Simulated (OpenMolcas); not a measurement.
Excited-state calculation, with input and output: C2H4FGa (part 1 of 3)

C2H4FGa, computed with CASPT2/ANO-S-VDZP (OpenMolcas 26.06).

Some settings of this run were made unusual or wrong on purpose. The geometry comes from this level: PBE0-D4/def2-TZVP.

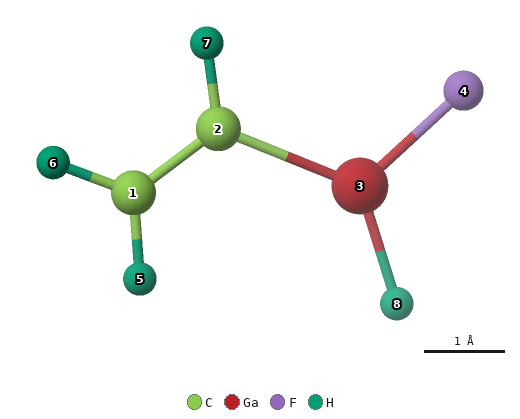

**Figure 1.** The structure as given in the input (ball-and-stick view, seen on its broad side; atoms are numbered from 1 in the order of the input). Sticks mark near contacts.

### The input
```
&GATEWAY
  BasisSet
  C.ANO-S-VDZP....
  C1 -0.837100 1.175400 0.060900 angstrom
  C2 0.342600 0.569500 -0.065000 angstrom
  End of Basis
  BasisSet
  Ga.ANO-S-VDZP....
  Ga3 0.481700 -1.360200 -0.007600 angstrom
  End of Basis
  BasisSet
  F.ANO-S-VDZP....
  F4 2.110500 -2.006100 -0.199600 angstrom
  End of Basis
  BasisSet
  H.ANO-S-VDZP....
  H5 -1.762100 0.620500 0.200100 angstrom
  H6 -0.941100 2.257800 0.031600 angstrom
  H7 1.232300 1.179600 -0.202300 angstrom
  H8 -0.626900 -2.436700 0.182000 angstrom
  End of Basis
  RICD

&SEWARD

&RASSCF
  FileOrb = $CurrDir/step2.RasOrb
  Spin = 1
  Nactel = 2 0 0
  Inactive = 27
  Ras2 = 2
  CIRoot = 3 3 1
  OrbListing = Nothing
  NRoots=3

&CASPT2
  Multistate = all
```

Hardware: 1 thread of Intel Xeon (Granite Rapids), 64 GiB of memory available, shared host.

Launched with:
```bash
export MOLCAS_MEM=1860
pymolcas step13.input > step13.log
```

### The program's output
```
--- Start Module: gateway ---

                                              &GATEWAY

                       available to each process: 1.9 GB of memory, 1 thread

++    Symmetry information:
      ---------------------

                    Character Table for C1

                             E
                    a        1  x, y, xy, Rz, z, xz, Ry, yz, Rx, I
--

++    Basis set information:
      ----------------------

      Basis set label: C.ANO-S...3S2P1D.

      Electronic valence basis set:
      ------------------
      Associated Effective Charge   6.000000 au
      Associated Actual Charge      6.000000 au
      Nuclear Model: Point charge

      Shell  nPrim  nBasis  Cartesian Spherical Contaminant
         s      10       3        X
         p       6       2        X
         d       3       1                 X

      Basis set label: GA.ANO-S...5S4P2D.

      Electronic valence basis set:
      ------------------
      Associated Effective Charge  31.000000 au
      Associated Actual Charge     31.000000 au
      Nuclear Model: Point charge

      Shell  nPrim  nBasis  Cartesian Spherical Contaminant
         s      17       5        X
         p      15       4        X
         d       9       2                 X

      Basis set label: F.ANO-S...3S2P1D.

      Electronic valence basis set:
      ------------------
      Associated Effective Charge   9.000000 au
      Associated Actual Charge      9.000000 au
      Nuclear Model: Point charge

      Shell  nPrim  nBasis  Cartesian Spherical Contaminant
         s      10       3        X
         p       6       2        X
         d       3       1                 X

      Basis set label: H.ANO-S...2S1P.

      Electronic valence basis set:
      ------------------
      Associated Effective Charge   1.000000 au
      Associated Actual Charge      1.000000 au
      Nuclear Model: Point charge

      Shell  nPrim  nBasis  Cartesian Spherical Contaminant
         s       7       2        X
         p       3       1        X
--

++    Molecular structure info:
      -------------------------

                    ************************************************
                    **** Cartesian Coordinates / bohr, angstrom ****
                    ************************************************

     Center  Label                x              y              z                     x              y              z
        1      C1              -1.581890       2.221184       0.115084             -0.837100       1.175400       0.060900
        2      C2               0.647420       1.076199      -0.122832              0.342600       0.569500      -0.065000
        3      GA3              0.910281      -2.570405      -0.014362              0.481700      -1.360200      -0.007600
        4      F4               3.988267      -3.790980      -0.377189              2.110500      -2.006100      -0.199600
        5      H5              -3.329886       1.172575       0.378134             -1.762100       0.620500       0.200100
        6      H6              -1.778421       4.266624       0.059715             -0.941100       2.257800       0.031600
        7      H7               2.328710       2.229121      -0.382292              1.232300       1.179600      -0.202300
        8      H8              -1.184669      -4.604696       0.343930             -0.626900      -2.436700       0.182000

                    ***************************************
                    *    InterNuclear Distances / bohr    *
                    ***************************************

               1 C1            2 C2            3 GA3           4 F4            5 H5            6 H6
    1 C1       0.000000
    2 C2       2.517423        0.000000
    3 GA3      5.402500        3.657675        0.000000
    4 F4       8.210669        5.908924        3.330982        0.000000
    5 H5       2.055303        4.009891        5.669478        8.874838        0.000000
    6 H6       2.055605        4.012087        7.347079        9.918193        3.475855        0.000000
    7 H7       3.942110        2.055063        5.018243        6.244659        5.806397        4.606008
    8 H8       6.841256        5.987235        2.942028        5.285964        6.162790        8.895708

               7 H7            8 H8
    7 H7       0.000000
    8 H8       7.718308        0.000000

                    *******************************************
                    *    InterNuclear Distances / angstrom    *
                    *******************************************

               1 C1            2 C2            3 GA3           4 F4            5 H5            6 H6
    1 C1       0.000000
    2 C2       1.332163        0.000000
    3 GA3      2.858880        1.935558        0.000000
    4 F4       4.344899        3.126868        1.762680        0.000000
    5 H5       1.087619        2.121943        3.000158        4.696362        0.000000
    6 H6       1.087780        2.123105        3.887907        5.248482        1.839344        0.000000
    7 H7       2.086075        1.087492        2.655540        3.304531        3.072613        2.437395
    8 H8       3.620237        3.168308        1.556854        2.797212        3.261208        4.707406

               7 H7            8 H8
    7 H7       0.000000
    8 H8       4.084353        0.000000

                    **************************************
                    *    Valence Bond Angles / degree    *
                    **************************************
                          Atom centers                 Phi
                      2 C2       1 C1       5 H5       122.22
                      2 C2       1 C1       6 H6       122.32
                      5 H5       1 C1       6 H6       115.46
                      1 C1       2 C2       7 H7       118.77

           ***************************************************************
           *              Valence Dihedral Angles / degree               *
           ***************************************************************
                    Atom centers                       Phi1     Phi2     Theta
           5 H5       1 C1       2 C2       7 H7        122.22   118.77   179.98
           6 H6       1 C1       2 C2       7 H7        122.32   118.77    -0.03
--

            Nuclear Potential Energy            246.75445054 au

--- Stop Module: gateway /rc=_RC_ALL_IS_WELL_ ---

--- Start Module: seward ---

                                              &SEWARD

                       available to each process: 1.9 GB of memory, 1 thread

               SEWARD will generate:
                  Multipole Moment integrals up to order  2
                  Kinetic Energy integrals
                  Nuclear Attraction integrals (point charge)
                  One-Electron Hamiltonian integrals
                  Velocity integrals
                  Orbital angular momentum around (  1.0634  -1.7811  -0.0677 )
                  Velocity quadrupole around (  1.0634  -1.7811  -0.0677 )
                  RI decomposed two-electron repulsion integrals stored Cholesky style
                   - acCD auxiliary basis
                   - CD Threshold:   1.00E-04

                   Integrals are discarded if absolute value <: 1.00E-14
                   Integral cutoff threshold is set to       <: 1.00E-16

            Nuclear Potential Energy            246.75445054 au

      Basis set specifications :
      Symmetry species         a
      Basis functions           89

--- Stop Module: seward /rc=_RC_ALL_IS_WELL_ ---
--- Module seward spent 1 second ---

--- Start Module: rasscf ---

                                              &RASSCF

                       available to each process: 1.9 GB of memory, 1 thread

      Header of the ONEINT file:
      --------------------------

      OrdInt status: non-squared

      Cartesian coordinates in angstrom:
      -----------------------------------------------------
      No.  Label        X            Y            Z
      -----------------------------------------------------
       1   C1        -0.83710000   1.17540000   0.06090000
       2   C2         0.34260000   0.56950000  -0.06500000
       3   GA3        0.48170000  -1.36020000  -0.00760000
       4   F4         2.11050000  -2.00610000  -0.19960000
       5   H5        -1.76210000   0.62050000   0.20010000
       6   H6        -0.94110000   2.25780000   0.03160000
       7   H7         1.23230000   1.17960000  -0.20230000
       8   H8        -0.62690000  -2.43670000   0.18200000
      -----------------------------------------------------
      Nuclear repulsion energy =  246.75445054

++    Wave function specifications:
      -----------------------------

      Number of closed shell electrons          54
      Number of electrons in active shells       2
      Max number of holes in RAS1 space          0
      Max nr of electrons in RAS3 space          0
      Number of inactive orbitals               27
      Number of active orbitals                  2
      Number of secondary orbitals              60
      Spin quantum number                      0.0
      State symmetry                             1
--

++    Orbital specifications:
      -----------------------

      Symmetry species                           1
                                                 a
      Frozen orbitals                            0
      Inactive orbitals                         27
      Active orbitals                            2
      RAS1 orbitals                              0
      RAS2 orbitals                              2
      RAS3 orbitals                              0
      Secondary orbitals                        60
      Deleted orbitals                           0
      Number of basis functions                 89
--

++    CI expansion specifications:
      ----------------------------

      Number of CSFs                             3
      Number of spin combinations                3
      Number of determinants                     4
      Number of root(s) required                 3
      Root chosen for geometry opt.              3
      CI roots used                              1     2     3
      weights                                0.333 0.333 0.333
      highest root included in the CI            3
      max. size of the explicit Hamiltonian      3
--

++    Optimization specifications:
      ----------------------------

      RASSCF algorithm: LK RI/DF
      Maximum number of macro iterations       200
      Maximum number of SX iterations          100
      Threshold for RASSCF energy            1.000E-08
      Threshold for max MO rotation          1.000E-01
      Threshold for max BLB element          1.000E-04
      Level shift parameter                  5.000E-01
      Make Quasi-Newton update
--

      The MO-coefficients are taken from the file:
      step2.RasOrb
      Title: RASSCF average (pseudo-natural) orbitals

      Total molecular charge    0.00

      ************************************************************************************************************************
      *                                            Wave function control section                                             *
      ************************************************************************************************************************

                                         RASSCF iterations: Energy and convergence statistics
                                         ----------------------------------------------------

          iter iter root      energy       change     param      element    value   shift minimum  type update hh:mm:ss
 Nr of preliminary CI iterations:   1
      Total energies have been shifted. Add                -2000.00 au
        1   1    3    0  -100.57145065    0.00E+00  -1.01E-05   29  31 1  5.53E-06   0.26   0.00    SX    NO    0:00:00
        2   1    3    0  -100.57145065   -6.79E-10  -7.92E-06   28  31 1 -4.47E-06   0.26   0.00    SX    NO    0:00:00
        3   1    3    0  -100.57145065   -5.03E-10  -6.94E-06   28  31 1 -3.89E-06   0.26   0.00    SX    NO    0:00:00
        4   1    3    0  -100.57145065   -2.06E-10  -5.97E-06   28  31 1 -3.34E-06   0.26   0.00    SX    NO    0:00:00
      Convergence after  4 iterations
        5   1    3    0  -100.57145065   -1.37E-10  -5.97E-06   28  31 1 -2.86E-06   0.26   0.00    SX    NO    0:00:00

      ************************************************************************************************************************
                                                      Wave function printout:
                       occupation of active orbitals, and spin coupling of open shells (u,d: Spin up or down)
      ************************************************************************************************************************

      Note: transformation to natural orbitals
      has been made, which may change the order of the CSFs.

      printout of CI-coefficients larger than  0.05 for root  1
      energy=   -2100.820764
      conf/sym  11     Coeff  Weight
             1  20   0.92208 0.85024
             2  ud   0.38665 0.14950

      printout of CI-coefficients larger than  0.05 for root  2
      energy=   -2100.560563
      conf/sym  11     Coeff  Weight
             1  20  -0.34533 0.11925
             2  ud   0.84102 0.70732
             3  02   0.41645 0.17343

      printout of CI-coefficients larger than  0.05 for root  3
      energy=   -2100.333025
      conf/sym  11     Coeff  Weight
             1  20   0.17468 0.03051
             2  ud  -0.37839 0.14318
             3  02   0.90902 0.82631

      Natural orbitals and occupation numbers for root  1
      sym 1:   1.983768   0.016232

      Natural orbitals and occupation numbers for root  2
      sym 1:   0.899555   1.100445

      Natural orbitals and occupation numbers for root  3
      sym 1:   0.015323   1.984677
```

Cost: the OpenMolcas run behind this (8 atoms in its input) took 5.7 s of wall time on one thread of Intel Xeon 6975P-C (Granite Rapids). The machine was shared, so the time is rough.
